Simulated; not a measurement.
```sh
dft run in.yaml --threads 2 --pin off --events-out ev --progress --plain --max-ram 4352MiB
```

```yaml
crystal:
  periodic: [false, false, false]
  atoms:
    - {symbol: C, position_ang: [1.507612, -0.116935, 1.252895]}
    - {symbol: C, position_ang: [0.577417, -0.474369, 0.580867]}
    - {symbol: O, position_ang: [-0.408730, -0.842740, -0.129654]}
    - {symbol: Al, position_ang: [-1.815029, -1.089634, -1.090446]}
    - {symbol: H, position_ang: [2.333138, 0.188251, 1.847101]}
    - {symbol: H, position_ang: [-1.081136, 2.478918, 0.053959]}
    - {symbol: H, position_ang: [-0.512453, 2.094981, 0.351829]}
basis:
  gaussian: {orbitals: def2-TZVPP}
hamiltonian: {xc: {name: B3LYP}, dispersion: d4}
```

Describe the molecule in this file.

The species is C2H3AlO. Judged by distances it falls into 2 fragments: C2HAlO, H2. This geometry has Cs symmetry. All atoms lie on one plane. Coordination, clear cases only: 2 C linear.

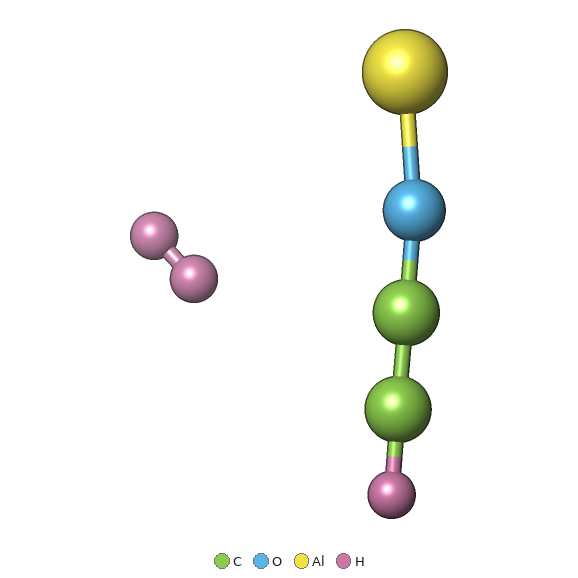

Time and hardware: the B3LYP-D4/def2-TZVPP run behind this (7 atoms in its input) needed 6 s on 2 threads of Arm Neoverse V1. The host was shared, and the program was a development build.
